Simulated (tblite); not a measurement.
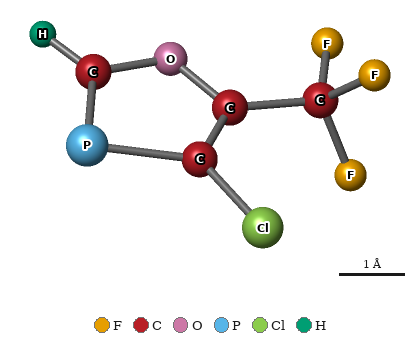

Figure 1. The input geometry (ball-and-stick view, seen at a tilt). Bond lengths as drawn: C–C 1.37 to 1.50 Å, C–Cl 1.71 Å, C–F 1.33 to 1.34 Å, C–H 1.08 Å, C–O 1.33 to 1.34 Å and C–P 1.71 to 1.78 Å.

# C4HClF3OP: frequency calculation

System: C4HClF3OP, SMILES FC(F)(F)c1ocpc1Cl.
Method: GFN2-xTB harmonic vibrations, gas phase (tblite 0.8.0).

It belongs to a series of runs on one base structure; here: COCH3 replaced by CF3.

The input:
```
{"job": {"kind": "ir", "xc": "GFN2-xTB", "basis": "xTB"}, "charge": 0, "multiplicity": 1}
F     -1.625642    -1.832838    -0.120384
C     -1.528388    -0.504501    -0.053620
F     -2.218560    -0.113820     1.029070
F     -2.181991    -0.008287    -1.115624
C     -0.100383    -0.051625    -0.006521
O      0.850011    -0.988996    -0.035774
C      2.066428    -0.444803     0.012045
P      2.148340     1.263596     0.096360
C      0.366751     1.232979     0.063942
Cl    -0.644852     2.607236     0.113058
H      2.873711    -1.156272    -0.008515
```

The first line tells a small driver script what to run in tblite; the rest is the geometry in Å.

Run on 1 CPU thread, shared host.

Launch command:
```bash
OMP_NUM_THREADS=1 python <driver script> task.json out
```

The program's output:
```
mode    cm-1     km/mol
  1      23.8      0.00
  2     101.7      0.83
  3     106.4      1.17
  4     200.0      0.00
  5     212.6      0.17
  6     311.4     10.00
  7     352.7      0.01
  8     359.6      4.26
  9     441.0      1.70
 10     450.1      0.80
 11     479.7     11.95
 12     530.4      9.12
 13     616.8      0.11
 14     650.8      7.73
 15     686.8     31.13
 16     730.5     11.82
 17     845.1      4.41
 18     931.1     19.00
 19    1003.7     33.07
 20    1040.6    289.46
 21    1066.6    201.82
 22    1105.4    155.12
 23    1170.4    151.09
 24    1265.7     42.68
 25    1314.3    147.11
 26    1498.9      6.32
 27    3123.0      5.15
```

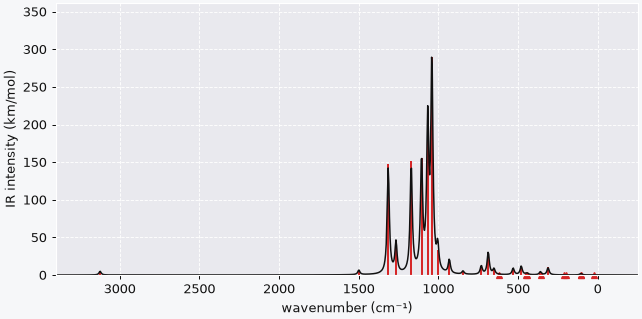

Figure 2. Harmonic infrared spectrum, unscaled: sticks (degenerate modes added up, dark ones marked on the axis) with a Lorentzian envelope of 16 cm⁻¹ full width, scaled to the tallest stick. 27 modes from 24 to 3123 cm⁻¹, none imaginary. The strongest line is at 1041 cm⁻¹ (289 km/mol).

Key numbers:

```json
{"quantity": "outcome", "value": "converged"}
{"quantity": "total energy", "value": "−935.7670 eV"}
{"quantity": "zero-point energy", "value": "29.4760 kcal/mol"}
{"quantity": "peak memory", "value": "0.18 GiB"}
```
